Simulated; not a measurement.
# SrAs2Rh2: one candidate structure

Aim: relax SrAs2Rh2 from this start, ThCr2Si2 type (I4/mmm, No. 139), and see where it ends.

Computed with an electronic-structure code (DFT PBEsol, scalar-relativistic, plane waves, PAW, unless a step's input says otherwise).

1 further run of the same task is left out (it didn't finish).

## Step 1: Starting point

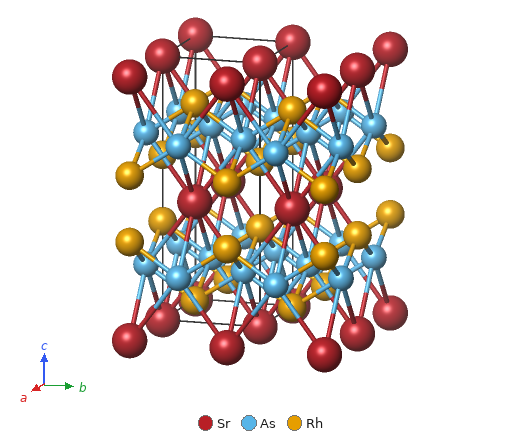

The starting structure, seen slightly off an axis (strontium red, arsenic blue, rhodium amber). 2×2×1 cells are drawn. Atoms on the faces are drawn again on the opposite ones. The cell drawn here is the conventional one.

As a file:

```xyz
5
Lattice="-2.1139 2.1139 5.5463 2.1139 -2.1139 5.5463 2.1139 2.1139 -5.5463" Properties=species:S:1:pos:R:3 pbc="T T T"
Sr    0.0000    0.0000    0.0000
As    2.1139    0.0000    2.7731
As    0.0000    2.1139    2.7731
Rh    0.0000    0.0000    6.9439
Rh    0.0000    0.0000    4.1486
```

## Step 2: Probe: one point at the start

input.yaml

```yaml
crystal:
  lattice:
    - [-2.1138618673, 2.1138618673, 5.546271236]
    - [2.1138618673, -2.1138618673, 5.546271236]
    - [2.1138618673, 2.1138618673, -5.546271236]
  atoms:
    - { symbol: Sr, position: [0.0, 0.0, 0.0] }
    - { symbol: As, position: [0.25, 0.75, 0.5] }
    - { symbol: As, position: [0.75, 0.25, 0.5] }
    - { symbol: Rh, position: [0.626, 0.626, 0.0] }
    - { symbol: Rh, position: [0.374, 0.374, 0.0] }
basis:
  ecutwfc: 420
kpoints:
  mp_grid: { grid: [6, 6, 6] }
hamiltonian:
  xc: pbesol
scf:
  occupations: { method: gaussian, width: 0.1 }
  lower_state_search: "off"
output:
  forces: true
  stress: true
  eigenvalues: true
```

Started as:

```sh
> dft run input.yaml --threads 1 --pin off --max-ram 2560MiB --backend cpu --events-out ev --progress --plain --runs-dir out
```

Log (excerpt; [...] marks lines left out):

```text
Warning: RAYON_NUM_THREADS=1 ignored (pool sized by the plan → 1); use --threads N
[...]
Pseudopotentials: kind: paw
Pseudopotential: Sr, paw, valence charge 10, recommended cutoff 420 eV (normal), Sr.paw
Pseudopotential: As, paw, valence charge 15, recommended cutoff 420 eV (normal), As.paw
Pseudopotential: Rh, paw, valence charge 17, recommended cutoff 420 eV (normal), Rh.paw
Functional definition: PBEsol
[...]
Crystal: 5 atoms, lattice volume = 99.132 Å³
Basis set: ecut = 420 eV, 1951 PW (Γ), FFT grids on a1+a3, a2+a3, a3, exchange–correlation on 60×60×90 points (8 copies of the dense FFT grid, shifted against one another)
Bands: 45, of which v1, the nominal top of the filled ones, is band 37 counted from 1 (36 counted from 0)
[...]
SCF converged after 9 iterations
Free energy (F): -25798.277569 eV
[...]
E sigma→0 (E₀):  -25798.268498 eV
Entropy (-TS):   -0.018141 eV (-3.628 meV/atom)
Fermi energy:    13.585978 eV
[...]
--- Forces (eV/Å), atoms counted from 1 ---
  atom   1  Sr    -0.00000000     0.00000000    -0.00000000
  atom   2  As    -0.00000000     0.00000000     0.00000000
  atom   3  As     0.00000000     0.00000000     0.00000000
  atom   4  Rh    -0.00000000     0.00000000     1.01033704
  atom   5  Rh     0.00000000    -0.00000000    -1.01033704
[...]
--- Stress (GPa, compression-positive) ---
       -0.565372       0.000000       0.000000
        0.000000      -0.565372       0.000000
        0.000000       0.000000      -9.921654
  P = ⅓ Tr σ = -3.6841 GPa (-36.841 kbar)
--- Band table (eV; the first three rows and the last of 30) ---
[...]
```

It took 9.9 s on 1 thread of Arm Neoverse V1, shared host; peak memory 0.41 GiB.

From the probe: pressure -3.7 GPa, largest force 1.01 eV/Å, gap on this mesh none (metal). With stress or forces this large, a rough relaxation on a coarse mesh goes ahead of the careful one.

(Continued in part 2 of 3.)
